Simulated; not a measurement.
# Photoemission of Ca on a BP sheet in every 8 sites, part 2 of 4

What would XPS and angle-resolved spectra of Ca on a BP sheet in every 8 sites look like?

DFT, PBEsol, plane-wave PAW, default files, scalar-relativistic.

So far: Set-up; The plain sheet.

**3. Relaxing the atoms**

System of this step: CaB4P4. The cell holds 9 atoms: 1 Ca, 4 P and 4 B. Cell: a = 6.420 Å, b = 6.420 Å, c = 16.215 Å, α = 90.0°, β = 90.0°, γ = 120.0°. It derives from BP. How the cell was made: modified sheet; group set above the sheet; group: Ca. Vacuum lies along c.

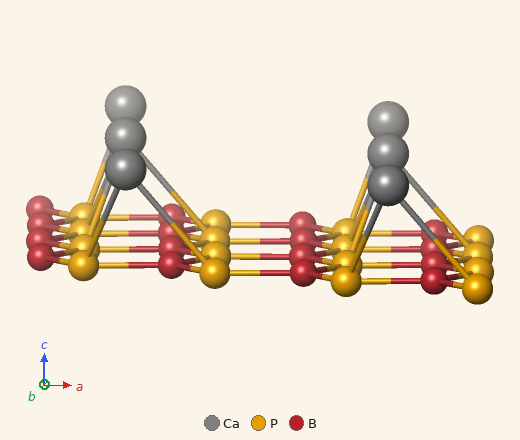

The cell of this step (calcium grey, phosphorus orange, boron red). 2×2×1 cells are drawn. Some periodic images of atoms are drawn too.

The cut or typed positions aren't at rest, and spectra shift with geometry, so the relaxation comes first. A dipole correction cancels the field between unlike faces.

The input, input.yaml:

```yaml
crystal:
  lattice:
    - [6.42, 0.0, 0.0]
    - [-3.21, 5.5598830923, 0.0]
    - [0.0, 0.0, 16.2146102083]
  atoms:
    - { symbol: Ca, position: [0.491117325, 0.994903634, 0.568290578], spin: 0.3 }
    - { symbol: P, position: [0.834435028, 0.670157919, 0.433086739], spin: 0.3 }
    - { symbol: B, position: [0.667392232, 0.833410014, 0.432661186] }
    - { symbol: B, position: [0.164843186, 0.835775891, 0.432568364], spin: 0.3 }
    - { symbol: B, position: [0.666196002, 0.334901131, 0.432492689] }
    - { symbol: B, position: [0.168582428, 0.335549976, 0.432461111] }
    - { symbol: P, position: [0.831159505, 0.165972788, 0.432162959] }
    - { symbol: P, position: [0.33478609, 0.666773833, 0.431884877], spin: 0.3 }
    - { symbol: P, position: [0.331392889, 0.166227152, 0.431709422], spin: 0.3 }
magnetization:
  spin_polarized: true
kpoints:
  mp_grid: { grid: [6, 6, 1] }
scf:
  occupations: { method: fermi_dirac, width: 0.03 }
  n_extra_bands: 9
hamiltonian:
  xc: pbesol
  pseudopotentials: { kind: paw }
output:
  forces: true
  write_potential: true
  volumetric_format: []
efield:
  axis: 3
  dipole_correction: true
relax:
  f_tol: 0.03
  max_steps: 45
```

Started as:

```sh
dft run input.yaml --threads 4 --pin off --max-ram 6144MiB --backend cpu --events-out ev --progress --plain --runs-dir out
```

Numbers of over 12 decimals in the logs are rounded to 6 here.

The program printed:

```text
Warning: the band count 30 (scf.n_extra_bands) hosts the net moment |M| = 1.5000 μB (N_el = 42) but caps the reachable moment at 2·n_bands − N_el = 18.0000 μB, below the 31 bands that the automatic rule leaves for it — a moment growing past the seed, or the majority channel's smearing tail, pins there with fewer empty majority states than that count leaves; raise or omit scf.n_extra_bands unless the cap is intended
[...]
Crystal: 9 atoms, lattice volume = 578.772 Å³
Basis set: ecut = 420 eV, 11299 PW (Γ), exchange–correlation on 90×90×240 points (8 copies of the dense FFT grid, shifted against one another)
Bands: 30, of which v1, the nominal top of the filled ones, is band 21 counted from 1 (20 counted from 0)
Symmetry: 1 space group operations
k-points: 20 of 36 (time reversal used)
[...]
Starting moments: Σ|m| = 1.5 μB on 5 of 9 sites
[...]
SCF iter   1: F=—  HF=-5369.508152 eV  |F-HF|=—  |Δ(HF+E_count)|=         —  Δρ=1.99e-2 (↑1.85e-2 ↓1.99e-2)  dr2=1.64e1  dr2_m=9.52e-2  M=0.179 μB ∫|m|=0.225 μB  β_m=0.30  ethr=3.10e-3  p=-0.000 e·Å  D=-2.42e-7 V/Å  ΔV_dip=0.00 eV  dr2_dipole=1.32e0  V_vac-E_F(+/−)=6.03/6.03 eV  ⟨swp⟩=16.0  Hψ=10372  notcnv=0
efield: sawtooth ramp at fractional position 0.9500 (placed from the atoms, in the widest stretch of the axis that holds none; the zero of the levels goes with the place), width 0.1000; the density the first Hamiltonian is built on has a dipole p = -0.000 e·Å; the dipole correction subtracts the counter field D = -2.42e-7 V/Å, which shifts the + side's vacuum level by +0.00 eV against the − side's; the planar-averaged density in the ramp window peaks in size at 1.2e-6 e/Å³
[...]
spin=Collinear: Resta preconditioning applied to the charge; magnetization (m = ρ↑ − ρ↓) channel mixes plain (no charge-response kernel on spin).
SCF iter   2: F=—  HF=-5365.026989 eV  |F-HF|=—  |Δ(HF+E_count)|=    4.48e0  Δρ=1.20e-2 (↑1.04e-2 ↓1.20e-2)  dr2=4.57e0  dr2_m=4.74e-2  M=0.168 μB ∫|m|=0.204 μB  β_m=0.30  ethr=3.10e-3  p=0.570 e·Å  D=1.78e-1 V/Å  ΔV_dip=-2.89 eV  dr2_dipole=9.61e-2  V_vac-E_F(+/−)=2.99/5.88 eV  ⟨swp⟩=5.1  Hψ=2987  notcnv=0  defer=112  κ⁻¹=1.0e0(r=1)
[...]
SCF iter   7: F=—  HF=-5363.805887 eV  |F-HF|=—  |Δ(HF+E_count)|=   3.00e-3  Δρ=8.24e-4 (↑7.56e-4 ↓8.24e-4)  dr2=1.62e-2  dr2_m=2.72e-3  M=0.109 μB ∫|m|=0.129 μB  β_m=0.45  ethr=2.64e-4  p=0.359 e·Å  D=1.12e-1 V/Å  ΔV_dip=-1.82 eV  dr2_dipole=4.62e-3  V_vac-E_F(+/−)=2.52/4.35 eV  ⟨swp⟩=4.1  Hψ=1678  notcnv=0  defer=103
[...]
spin-set hold released at iteration 7 (site moments contracting): the magnetisation degrees of freedom join the quasi-Newton model from the next iteration; the mixer history was flushed
SCF iter   8: F=—  HF=-5363.808293 eV  |F-HF|=—  |Δ(HF+E_count)|=   2.41e-3  Δρ=5.17e-4 (↑5.17e-4 ↓4.00e-4)  dr2=1.11e-2  dr2_m=8.37e-4  M=0.163 μB ∫|m|=0.175 μB  β_m=0.59  ethr=3.85e-5  p=0.388 e·Å  D=1.21e-1 V/Å  ΔV_dip=-1.97 eV  dr2_dipole=6.80e-3  V_vac-E_F(+/−)=2.45/4.42 eV  ⟨swp⟩=3.9  Hψ=2037  notcnv=0  defer=95  κ⁻¹=1.0e0(r=1)
density mixer auto → broyden: no gap read (density of states about μ 0.80 of a free-electron gas's, 50 screened modes)
SCF iter   9: F=—  HF=-5363.808336 eV  |F-HF|=—  |Δ(HF+E_count)|=   4.36e-5  Δρ=3.18e-4 (↑3.05e-4 ↓3.18e-4)  dr2=9.53e-4  dr2_m=3.76e-4  M=0.143 μB ∫|m|=0.154 μB  β_m=0.46  ethr=2.63e-5  p=0.368 e·Å  D=1.15e-1 V/Å  ΔV_dip=-1.87 eV  dr2_dipole=6.33e-6  V_vac-E_F(+/−)=2.51/4.38 eV  ⟨swp⟩=2.0  Hψ=1243  notcnv=0  defer=95  κ⁻¹=5.2e-3(r=2)
[...]
SCF iter  14: F=-5363.810666 eV  HF=-5363.810668 eV  |F-HF|=2.39e-6  |Δ(HF+E_count)|=   3.35e-6  Δρ=4.37e-6 (↑4.08e-6 ↓4.37e-6)  dr2=2.42e-6  dr2_m=8.87e-9  M=0.165 μB ∫|m|=0.178 μB  ethr=1.09e-8  p=0.346 e·Å  D=1.08e-1 V/Å  ΔV_dip=-1.75 eV  dr2_dipole=9.97e-7  V_vac-E_F(+/−)=2.59/4.35 eV  ⟨swp⟩=13.6  Hψ=9218  notcnv=0
WARN: efield: at this solve's end the planar-averaged density reaches 5.90e-5 e/Å³ inside the ramp window [0.8883, 0.1117] (bound 1e-5 e/Å³); the window's nearer edge stands 5.19 Å from this solve's nearest atom along the axis. Its work functions, free energy, forces, stress, dipole, levels and responses can be off, and this figure does not tell by how much. A short vacuum, a low `basis.ecutwfc` or `basis.ecutrho_ratio` and negative occupations (`scf.occupations.method`) can put density there. See the manual's quickstart, § The vacuum guard
SCF 1 converged in 14 iterations: F = -5363.810666 eV  dr2 = 2.42e-6
[...]
relax step   1: F+E_penalty+E_count = -5363.81066576 eV  Δ(F+E_penalty+E_count) = +0.000e0 eV  max|allowed force component| = 5.295e-1 eV/Å  Δτ_max = 0.0000 Å  (14 SCF iters, dr2 threshold 2.25e-5 eV, accepted)
[...]
Starting moments: Σ|m| = 1.5 μB on 5 of 9 sites; this step starts from the density that it was given
[...]
iter 1 solved again at ethr=3.47e-4 eV; its pass at ethr=3.10e-3 eV (dr2=1.46e-1 eV) is discarded
SCF iter   1: F=—  HF=-5363.930135 eV  |F-HF|=—  |Δ(HF+E_count)|=         —  Δρ=1.88e-3 (↑1.88e-3 ↓1.87e-3)  dr2=1.55e-1  dr2_m=2.31e-3  M=0.126 μB ∫|m|=0.143 μB  β_m=1.20  ethr=3.47e-4  p=0.346 e·Å  D=1.08e-1 V/Å  ΔV_dip=-1.75 eV  dr2_dipole=1.27e-2  V_vac-E_F(+/−)=2.54/4.29 eV  ⟨swp⟩=2.0  Hψ=8466  notcnv=0  defer=77
efield: sawtooth ramp at fractional position 0.9500 (handed on by an earlier solve), width 0.1000; the density the first Hamiltonian is built on has a dipole p = 0.346 e·Å; the dipole correction subtracts the counter field D = 1.08e-1 V/Å, which shifts the + side's vacuum level by -1.75 eV against the − side's; the planar-averaged density in the ramp window peaks in size at 5.8e-5 e/Å³
[...]
spin=Collinear: LDOS preconditioning applied to the charge; magnetization (m = ρ↑ − ρ↓) channel mixes plain (no charge-response kernel on spin).
SCF iter   2: F=—  HF=-5363.908303 eV  |F-HF|=—  |Δ(HF+E_count)|=   2.18e-2  Δρ=1.09e-3 (↑1.07e-3 ↓1.09e-3)  dr2=4.78e-2  dr2_m=7.33e-5  M=0.066 μB ∫|m|=0.076 μB  β_m=0.42  ethr=3.47e-4  p=0.351 e·Å  D=1.10e-1 V/Å  ΔV_dip=-1.78 eV  dr2_dipole=6.43e-3  V_vac-E_F(+/−)=2.49/4.27 eV  ⟨swp⟩=3.3  Hψ=1854  notcnv=0  defer=77
density mixer auto → msr1: a metal under ldos (density of states about μ 0.79 of a free-electron gas's, 50 screened modes)
[...]
SCF 2 converged in 10 iterations: F = -5363.901817 eV  dr2 = 9.40e-9
relax step   2: F+E_penalty+E_count = -5363.90181690 eV  Δ(F+E_penalty+E_count) = -9.115e-2 eV  max|allowed force component| = 4.076e-1 eV/Å  Δτ_max = 0.1386 Å  (10 SCF iters, dr2 threshold 1.75e-5 eV, accepted)
SCF iter   1: F=—  HF=-5363.952068 eV  |F-HF|=—  |Δ(HF+E_count)|=         —  Δρ=1.17e-3 (↑1.16e-3 ↓1.17e-3)  dr2=2.99e-2  dr2_m=3.82e-4  M=0.002 μB ∫|m|=0.022 μB  β_m=0.35  ethr=2.71e-3  p=0.377 e·Å  D=1.18e-1 V/Å  ΔV_dip=-1.91 eV  dr2_dipole=1.75e-3  V_vac-E_F(+/−)=2.39/4.30 eV  ⟨swp⟩=5.0  Hψ=3696  notcnv=0  defer=92
[...]
SCF iter   2: F=—  HF=-5363.946375 eV  |F-HF|=—  |Δ(HF+E_count)|=   5.69e-3  Δρ=7.90e-4 (↑7.90e-4 ↓7.88e-4)  dr2=1.03e-2  dr2_m=1.87e-4  M=0.002 μB ∫|m|=0.016 μB  β_m=0.73  ethr=7.11e-5  p=0.396 e·Å  D=1.24e-1 V/Å  ΔV_dip=-2.01 eV  dr2_dipole=2.62e-4  V_vac-E_F(+/−)=2.32/4.33 eV  ⟨swp⟩=2.8  Hψ=2275  notcnv=0  defer=94  κ⁻¹=1.0e0(r=1)
density mixer auto → broyden: gapped, with many states about μ (density of states about μ 0.81 of a free-electron gas's, 50 screened modes)
SCF iter   3: F=—  HF=-5363.945441 eV  |F-HF|=—  |Δ(HF+E_count)|=   9.34e-4  Δρ=4.82e-4 (↑4.79e-4 ↓4.82e-4)  dr2=3.61e-3  dr2_m=2.35e-5  M=0.001 μB ∫|m|=0.007 μB  β_m=0.41  ethr=2.44e-5  p=0.389 e·Å  D=1.21e-1 V/Å  ΔV_dip=-1.97 eV  dr2_dipole=1.55e-4  V_vac-E_F(+/−)=2.34/4.31 eV  ⟨swp⟩=2.3  Hψ=1650  notcnv=0  defer=94  κ⁻¹=2.8e-1(r=2)
[...]
SCF iter   9: F=-5363.945398 eV  HF=-5363.945398 eV  |F-HF|=3.16e-8  |Δ(HF+E_count)|=   3.89e-7  Δρ=1.15e-6 (↑1.15e-6 ↓1.07e-6)  dr2=4.65e-8  dr2_m=3.50e-10  M=0.000 μB ∫|m|=0.000 μB  ethr=8.84e-10  p=0.391 e·Å  D=1.22e-1 V/Å  ΔV_dip=-1.98 eV  dr2_dipole=6.24e-10  V_vac-E_F(+/−)=2.33/4.32 eV  ⟨swp⟩=9.8  Hψ=9337  notcnv=0
[...]
the starting moments were not kept: the SCF closed with an absolute magnetisation of 7.5e-5 μB, where they sum to 1.5 μB in size (5 sites). That is at most 0.1 of that sum. Measured as dr2_m measures the in/out step, that magnetisation stands 9.8e-11 eV from none, at or under the dr2_threshold of 1.0e-5 eV: it is no larger than a step whose dr2_m would equal this threshold.
SCF 3 converged in 9 iterations: F = -5363.945398 eV  dr2 = 4.65e-8
relax step   3: F+E_penalty+E_count = -5363.94539820 eV  Δ(F+E_penalty+E_count) = -4.358e-2 eV  max|allowed force component| = 7.405e-2 eV/Å  Δτ_max = 0.1088 Å  (9 SCF iters, dr2 threshold 1.04e-5 eV, accepted)
SCF iter   1: F=—  HF=-5363.946826 eV  |F-HF|=—  |Δ(HF+E_count)|=         —  Δρ=2.68e-4 (↑2.68e-4 ↓2.62e-4)  dr2=1.45e-3  dr2_m=2.17e-5  M=0.000 μB ∫|m|=0.003 μB  β_m=0.30  ethr=3.27e-5  p=0.391 e·Å  D=1.22e-1 V/Å  ΔV_dip=-1.98 eV  dr2_dipole=6.85e-6  V_vac-E_F(+/−)=2.34/4.33 eV  ⟨swp⟩=4.6  Hψ=3929  notcnv=0  defer=94
[...]
SCF iter   9: F=-5363.946450 eV  HF=-5363.946450 eV  |F-HF|=4.28e-9  |Δ(HF+E_count)|=   2.66e-8  Δρ=4.36e-7 (↑4.36e-7 ↓4.06e-7)  dr2=6.34e-9  dr2_m=2.41e-11  M=0.000 μB ∫|m|=0.000 μB  ethr=7.52e-11  p=0.391 e·Å  D=1.22e-1 V/Å  ΔV_dip=-1.98 eV  dr2_dipole=1.12e-12  V_vac-E_F(+/−)=2.34/4.32 eV  ⟨swp⟩=7.7  Hψ=7722  notcnv=0
[...]
SCF 4 converged in 9 iterations: F = -5363.946450 eV  dr2 = 6.34e-9
relax step   4: F+E_penalty+E_count = -5363.94645046 eV  Δ(F+E_penalty+E_count) = -1.052e-3 eV  max|allowed force component| = 2.664e-2 eV/Å  Δτ_max = 0.0192 Å  (9 SCF iters, accepted)
NSCF: frozen V_eff on 20 k-points
the band table was solved once a step of the walk had ended and its energy, with any forces and stress, was formed, with the checks that follow a solve (8883 applications of the Hamiltonian). They found nothing against the state; the energy, forces and stress were not computed again (output.eigenvalues in the input reference)
WARN: The output density's exchange-correlation potential varies sharply where the density is thin. Do not read a vacuum level from v_tot or v_xc, or from such a field of the output density. On a cell that repeats whose density bears no net charge and no dipole along the vacuum's axis use v_es (v_loc + v_h of the components); under efield.dipole_correction with no amplitude use v_es + v_field, which holds any externa [...]
SCF converged after 9 iterations
Stability not checked: this state was not tested for a lower state beside it, because the mixer in use, unlike msr1, does not test its closes by its own steps (another_mixer; see scf.mixing.algorithm and scf.lower_state_search)
Magnetization: 0.0000 μB (21.0000 up, 21.0000 down)
Absolute magnetization: 0.0001 μB (∫|ρ↑−ρ↓|, with the PAW one-centre terms)
[...]
Per-site moments (μB) at R_I (Å): [(2.3670789460382065e-6, 1.121933), (1.1022360900155513e-7, 0.765964), (-3.4166791858458003e-7, 0.765964), (-3.105634074391168e-7, 0.766385), (-2.8702383132309067e-7, 0.766056), (-1.0346782060755636e-7, 0.764005), (-3.843028843148003e-8, 0.764105), (-2.0325877791682242e-7, 0.764166), (-1.1997456978274525e-8, 0.764005)]
Free energy (F): -5363.946450 eV
[...]
Internal energy: -5363.939043 eV  (E = F + TS)
E sigma→0 (E₀):  -5363.942747 eV
Entropy (-TS):   -0.007407 eV (-0.823 meV/atom)
Fermi energy:    -0.492679 eV
Dipole field:    D = 0.122243 V/Å  (p = 0.390992 e·Å, saw-weighted, corrected)
Work function:   Φ+ = 2.3381 eV   Φ− = 4.3215 eV
Levels:          The Fermi level and band energies are counted from a zero that moves with the ramp; work functions are not
Vacuum region:   at the solve's end the planar-averaged density reaches 5.83e-5 e/Å³ inside the ramp window [0.8883, 0.1117] (bound 1e-5 e/Å³)
[...]
--- Forces (eV/Å), atoms counted from 1 ---
  atom   1  Ca     0.00263982     0.00000555    -0.02033064
  atom   2  P      0.01653313     0.00266785     0.02171200
  atom   3  B      0.00419721     0.00255347    -0.01238973
  atom   4  B     -0.01945660     0.00167304    -0.01127638
  atom   5  B      0.00494650    -0.00377766    -0.02272333
  atom   6  B     -0.00953915     0.00032964    -0.01855208
  atom   7  P      0.01224310     0.01878148     0.01877453
  atom   8  P      0.00135004    -0.02663488     0.02052038
  atom   9  P     -0.01290394     0.00446466     0.02390596
  max |Σ_I F_I| component: 3.59e-4 eV/Å
--- Band table (eV; the first three rows and the last of 40) ---
  k-point 0 ↑: bands = [... 17 lower, -2.8673, -2.8572, -2.6862, -0.7878, -0.7844, -0.7565, -0.4100, 0.4093, ... 5 higher]
  k-point 1 ↑: bands = [... 17 lower, -3.3150, -2.9797, -2.8369, -0.6647, -0.6319, -0.4096, -0.0675, 0.6203, ... 5 higher]
  k-point 2 ↑: bands = [... 17 lower, -3.7855, -3.1497, -2.9890, -0.3649, -0.3055, -0.0589, 0.7429, 0.8477, ... 5 higher]
  k-point 19 ↓: bands = [... 17 lower, -4.2693, -3.2126, -3.0477, -0.1284, -0.0919, 0.0620, 0.8163, 0.9007, ... 5 higher]
--- Relaxed structure (4 steps of the walk, 4 accepted, 0 SCFs on fresh bases) ---
  F+E_penalty+E_count = -5363.94645046 eV   max|allowed force component| = 2.664e-2 eV/Å
  atoms:
    - { symbol: Ca, position: [0.497935, 1.000152, 0.559343] }
    - { symbol: P, position: [0.832228, 0.667162, 0.445502] }
    - { symbol: B, position: [0.665717, 0.833578, 0.436420] }
    - { symbol: B, position: [0.165320, 0.833571, 0.436343] }
    - { symbol: B, position: [0.665806, 0.334151, 0.436608] }
    - { symbol: B, position: [0.165823, 0.333744, 0.437761] }
    - { symbol: P, position: [0.834601, 0.168216, 0.425431] }
    - { symbol: P, position: [0.331186, 0.664876, 0.425066] }
    - { symbol: P, position: [0.331288, 0.168222, 0.424844] }
```

Run time: 2.3 min. Hardware: 4 threads of Arm Neoverse V2, shared host; peak memory 1.2 GiB; 8.8 min of CPU time.

Relaxation path:

```csv
step,energy less that of the first step (eV),largest force component (eV/Å)
1,0.0000,0.5295
2,-0.0912,0.4076
3,-0.1347,0.0741
4,-0.1358,0.0266
```

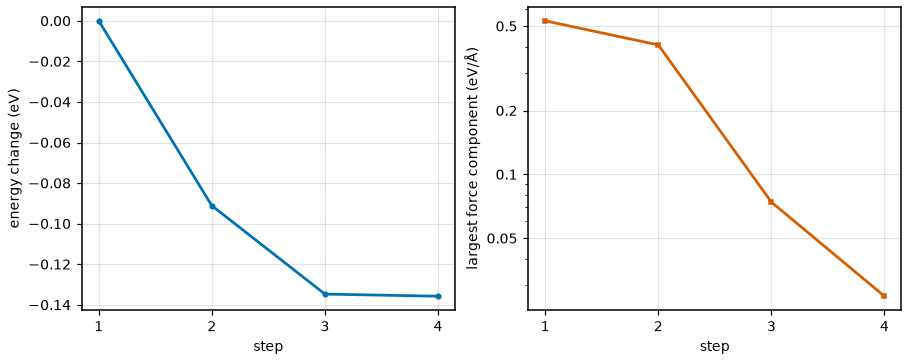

Energy and largest force along the relaxation.

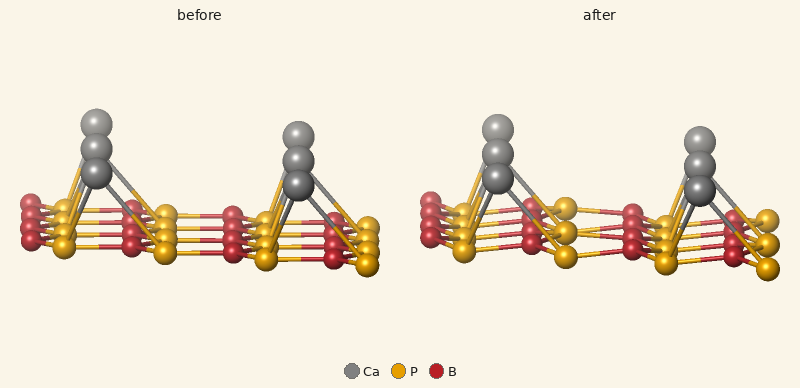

The structure before and after the relaxation, drawn at the same scale.

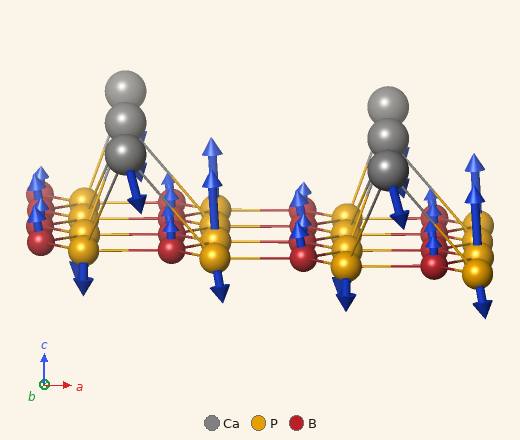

Displacements in the relaxation, exaggerated; the longest in the cell stands for 0.20 Å. 2×2×1 cells are drawn. Some periodic images of atoms are drawn too.

The atoms that moved most (Å):

```csv
atom,dx,dy,dz,length
P2,-0.005,-0.017,0.201,0.202
Ca1,0.027,0.029,-0.145,0.150
P8,-0.017,-0.011,-0.111,0.112
P9,-0.007,0.011,-0.111,0.112
P7,0.015,0.012,-0.109,0.111
B6,-0.012,-0.010,0.086,0.087
B5,0.000,-0.004,0.067,0.067
B4,0.010,-0.012,0.061,0.063
```

Numbers from this step:

```yaml
free_energy: -5363.9465 eV
energy_at_zero_smearing: -5363.9427 eV
smearing_term_ts: 0.007407 eV
fermi_energy: -0.4927 eV
symmetry_operations: 1
work_function_upper_face: 2.334 eV
work_function_lower_face: 4.321 eV
```

The relaxation ends 15 meV an atom lower, with a largest force component of 0.027 eV/Å. The starting moments have collapsed: the run ends non-magnetic.

[end of part 2 of 4]

[Logs are printed without paths, hosts, clocks, repeated set-up lines and the standing remarks that a program may print on its own settings, such as how far it seeks lower states.]

[Hosts, paths, dates, database ids (printed as entryN), source tags and the programs' standing remarks are cut or masked in the printed files.]

[Maps of the electrostatic potential energy from the program leave out the sawtooth potential of an applied field or a dipole correction, so their vacuum need not be flat; work functions include it.]
